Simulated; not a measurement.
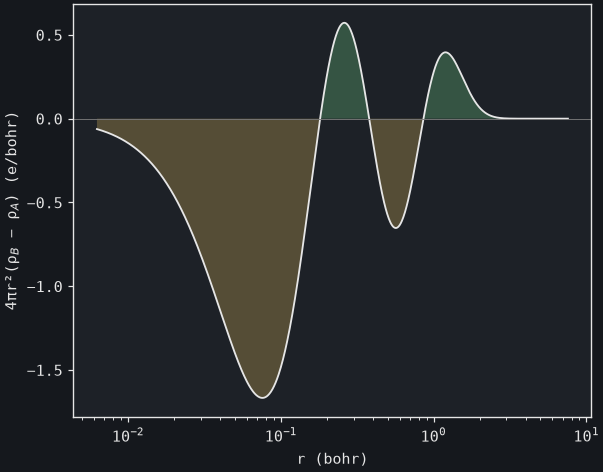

Two nuclei with the same 4 electrons, [He] 2s2, were computed: F⁵⁺; O⁴⁺. Theory: scalar-relativistic Kohn-Sham, LDA (Slater exchange, VWN5 correlation), spin-unpolarised, spherical densities, finite nucleus (computed with the in-house radial solver).

The plot shows the radial density of run B less that of run A; on the logarithmic r axis, areas aren't charges.

### Assign A and B and describe the change of the density.

A is F⁵⁺; B is O⁴⁺. B holds 0.37 electrons more than A where the difference is positive (most at r = 0.26 bohr) and 0.37 electrons fewer where it is negative (most at r = 0.076 bohr), with no net change. The larger nuclear charge draws every shell in.

Timing: of two timed runs behind this, the shorter needed 0.38 s of wall time and the longer 0.39 s, on one thread (processor not recorded).
